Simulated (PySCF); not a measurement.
## Electronic structure of C4H2Cl2P2 (SMILES Clc1ccpc(Cl)p1) in real space

Input

```
{"job": {"kind": "uv", "xc": "CAM-B3LYP", "basis": "def2-SVPD", "nstates": 8, "ntriplets": 3}, "charge": 0, "multiplicity": 1}
Cl    -1.982832    -2.292428     0.188977
C     -0.766326    -1.059097     0.062508
C     -1.178712     0.252961     0.198451
C     -0.364240     1.364095     0.129148
P      1.347871     1.454487    -0.138098
C      1.754363    -0.231924    -0.292658
Cl     3.449262    -0.519305    -0.577856
P      0.829472    -1.704558    -0.224568
H     -2.235195     0.414196     0.374840
H     -0.844780     2.326227     0.256728
```

Command:

```sh
OMP_NUM_THREADS=1 python probes_run.py task.json out
```

Geometry: GFN2-xTB.

Computed with CAM-B3LYP/def2-SVPD, SCF density, gas phase in PySCF.

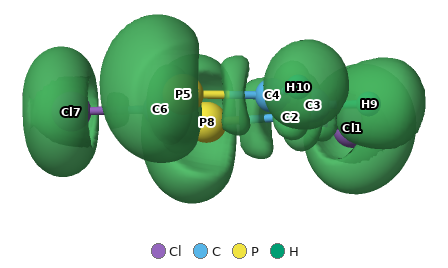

Figure 1. Isosurface of the electron localisation function at 0.8 (green), seen from one side. Core shells and regions of very low density are left out.

Where are the electrons localised?

Answer. The ELF exceeds this value in two regions between bonded C–C atoms (shared pairs), two regions between bonded C–Cl atoms (shared pairs), four regions between bonded C–P atoms (shared pairs), two regions around hydrogen nuclei, two rings or bowls of non-bonding electrons around Cl and two lobes on P, pointing away from the bonds (lone pairs). Profiles from the grid: C–C (1.38 Å): the ELF peaks at about 0.95 between the atoms: localised, covalent bonding. C–P (1.74 Å): the ELF peaks at about 0.95 between the atoms; a covalent bond.

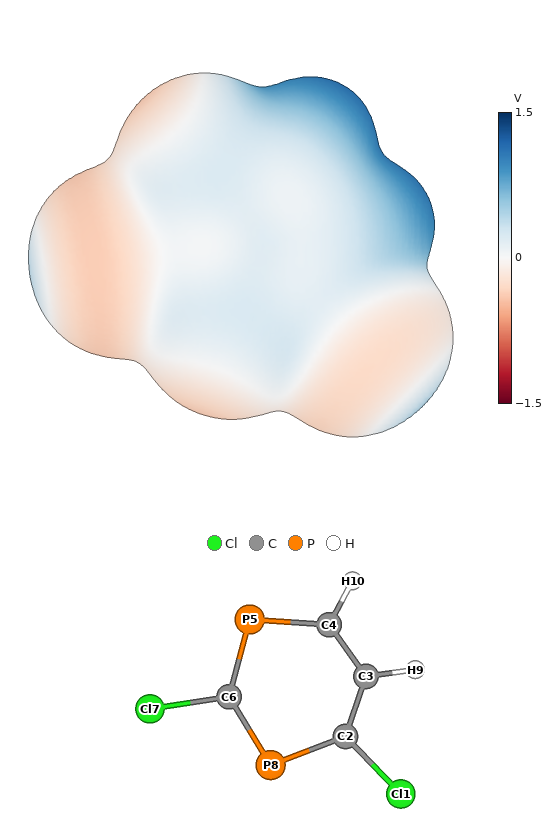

Figure 2. The electrostatic potential painted on the density surface at 0.001 e/bohr³, seen across its widest extent; the colour scale runs from red (negative) to blue (positive). The bare structure is drawn below in the same view.

Describe the electrostatic potential map.

Answer. The most negative region (about −0.4 V, or −9 kcal/mol for a unit charge) lies over P5, Cl7 and P8, the most positive (about +1.1 V, or +25 kcal/mol for a unit charge) over C3, H9 and H10. Cl1 shows a σ-hole: about +0.5 V, or +12 kcal/mol for a unit charge at the tip opposite its bond, against about −0.2 V on its flanks. Cl7 shows a σ-hole: about +0.4 V, or +9 kcal/mol for a unit charge at the tip opposite its bond, against about −0.3 V, or −7 kcal/mol for a unit charge on its flanks.

What dipole moment does the calculation give?

Answer. Its dipole moment is 2.20 D.

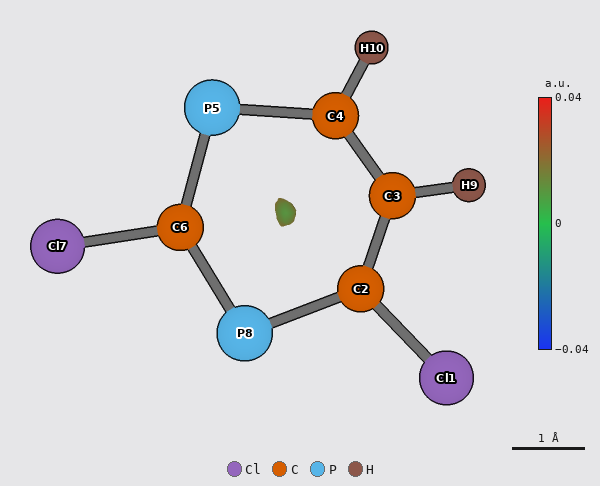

Figure 3. Non-covalent interaction (NCI) plot: the surface where the reduced density gradient is 0.5, for densities under 0.05 a.u., coloured by sign(λ₂)ρ; seen across its widest extent.

What holds or crowds the atoms apart from the covalent bonds?

Answer. Inside the ring or cage of C2, C3, C4, P5, C6 and P8: steric crowding (red).

Cost: the TDDFT CAM-B3LYP/def2-SVPD run behind this (10 atoms in its input) took 1.8 min of wall time on one thread (processor not recorded).
